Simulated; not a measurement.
The calculation's input:

```
crystal:
  periodic: [false, false, false]
  atoms:
    - { symbol: Ge, position_ang: [-1.8039, -0.0454, -0.1311] }
    - { symbol: O, position_ang: [-0.1501, 0.0713, 1.2696] }
    - { symbol: H, position_ang: [-1.8906, -1.4314, -0.6813] }
    - { symbol: H, position_ang: [-2.748, -0.001, 1.097] }
    - { symbol: H, position_ang: [-2.014, 1.2547, -0.8509] }
    - { symbol: H, position_ang: [0.96, -0.1187, -1.0729] }
    - { symbol: F, position_ang: [-0.1754, -0.0411, -1.4735] }
    - { symbol: H, position_ang: [1.0026, -0.0384, 0.7235] }
    - { symbol: "N", position_ang: [1.9649, -0.1525, -0.1964] }
    - { symbol: H, position_ang: [-0.2, 0.9139, 1.7193] }
    - { symbol: H, position_ang: [2.6052, 0.6215, -0.2419] }
    - { symbol: H, position_ang: [2.4494, -1.0329, -0.1614] }
basis:
  gaussian: { orbitals: def2-SVP }
hamiltonian:
  xc: pbe0
  dispersion: d4
relax:
  f_tol: 0.15
  max_steps: 25
  restrain:
    - { distance: [0, 6], at: 1.77, k: 30.0 }
    - { distance: [5, 8], at: 1.02, k: 30.0 }
    - { distance: [7, 1], at: 0.97, k: 30.0 }
    - { distance: [0, 1], at: 3.16, k: 30.0 }
    - { distance: [5, 6], at: 2.18, k: 30.0 }
    - { distance: [7, 8], at: 2.32, k: 30.0 }
output:
  orbitals: {}
```

Command:

```sh
dft run input.yaml --threads 2 --pin off --max-ram 3072MiB --backend cpu --events-out ev --progress --plain --runs-dir out
```

The fields are those of the run's last geometry, not of the input's.

Method: RKS PBE0-D4/def2-SVP.

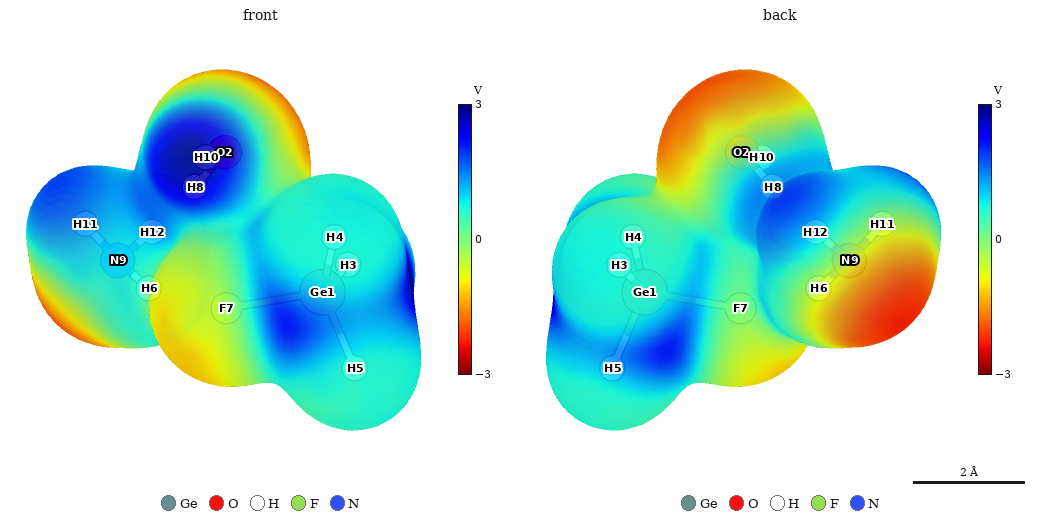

FGeH$_{3}$···H$_{2}$O···NH$_{3}$. The molecular electrostatic potential painted on the density surface at 0.004 e/bohr³, seen from the front and from behind; red is negative and blue positive.

Where is the surface potential most negative and most positive?

The most negative region (about −2.3 V, or −53 kcal/mol for a unit charge) lies over N9, the most positive (about +2.9 V, or +67 kcal/mol for a unit charge) over Ge1 and H10. N9 is a likely acceptor of a hydrogen bond.

Cost: the PBE0-D4/def2-SVP relaxation behind this (12 atoms in its input) took 55 s (wall time) on 2 threads of Intel Xeon at 2.8 GHz (Skylake/Cascade Lake), with a peak memory of 0.29 GiB. The host was shared, and the program was a development build.
